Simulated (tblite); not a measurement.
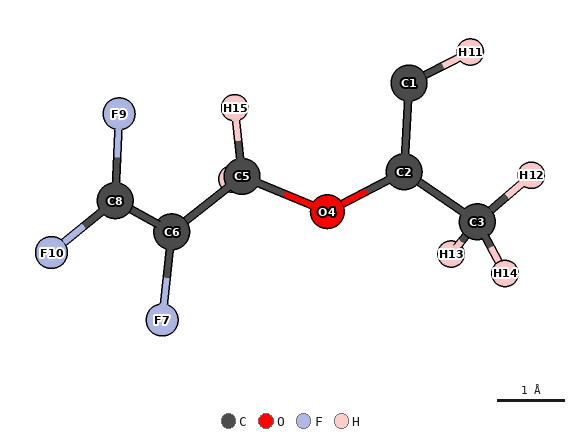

This is the input geometry for a relaxation of C6H6F3O (multiplicity 2). The picture is a ball-and-stick view, seen at a tilt.

All numbers below come from GFN2-xTB geometry optimisation, gas phase (tblite).

```xyz
16

C    -1.6085   -1.2714    0.9568
C    -1.4564   -0.0313    0.4549
C    -2.6240    0.8318    0.2158
O    -0.1472    0.3691    0.2044
C     0.7902   -0.4724   -0.4350
C     2.1085    0.1986   -0.5866
F     2.2233    1.3820   -1.2882
C     3.2344   -0.2842   -0.0538
F     3.2234   -1.4569    0.6547
F     4.4317    0.3470   -0.1983
H    -2.6525   -1.5804    1.1535
H    -3.5898    0.2796    0.4428
H    -2.6663    1.0498   -0.8722
H    -2.5729    1.7904    0.7739
H     0.9066   -1.4392    0.0342
H     0.3922   -0.6621   -1.4684
```

What does the optimiser find from here?

Answer. The energy falls by 21.1 kcal/mol in 192 geometry steps. The largest move after the best rigid fit is that of F9, 2.59 Å. By element the largest moves are F 2.59 Å, H 1.23 Å, C 0.94 Å, O 0.45 Å. Some distances before and after: C3–H12 1.135 → 1.085 Å, C8–F9 1.370 → 1.323 Å, C1–C2 1.346 → 1.300 Å, C1–H11 1.106 → 1.061 Å. Among the angles between lasting bonds that change: C2–C1–H11 115.5° → 138.1°, C3–C2–O4 123.3° → 110.1°, C1–C2–O4 116.0° → 124.6°. Among other motions, groups turn about C5–C6 by about 75°, C2–O4 by about 45°.

The structure at the end:

```xyz
16

C    -1.7987   -1.4404    0.1227
C    -1.3926   -0.2065    0.1658
C    -2.2083    0.9657    0.6735
O    -0.1447    0.2196   -0.2241
C     0.7019   -0.7986   -0.6958
C     2.1046   -0.2779   -0.7597
F     2.7852   -0.5813   -1.8803
C     2.7005    0.4593    0.1707
F     2.1332    0.7922    1.3180
F     3.9302    0.9439    0.0969
H    -2.6765   -1.9906    0.3511
H    -3.2121    0.6491    0.9364
H    -2.2506    1.7253   -0.1032
H    -1.7114    1.3831    1.5460
H     0.6262   -1.6722   -0.0253
H     0.4057   -1.1203   -1.7043
```

After the run, drawn alike:

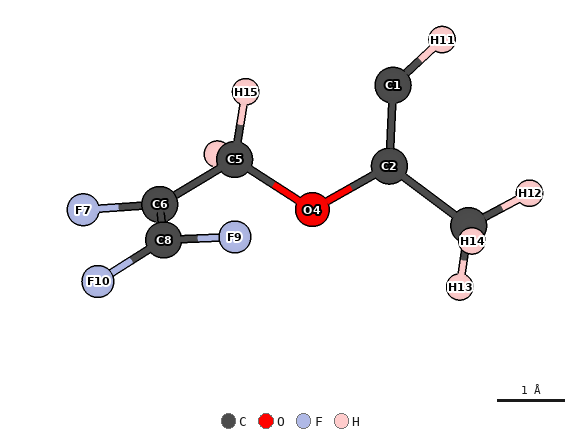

The GFN2-xTB geometry optimisation behind this (16 atoms in its input) took 1.3 s of wall time on one thread of Arm Neoverse V1, with a peak memory of 0.24 GiB. The host was shared with other jobs.
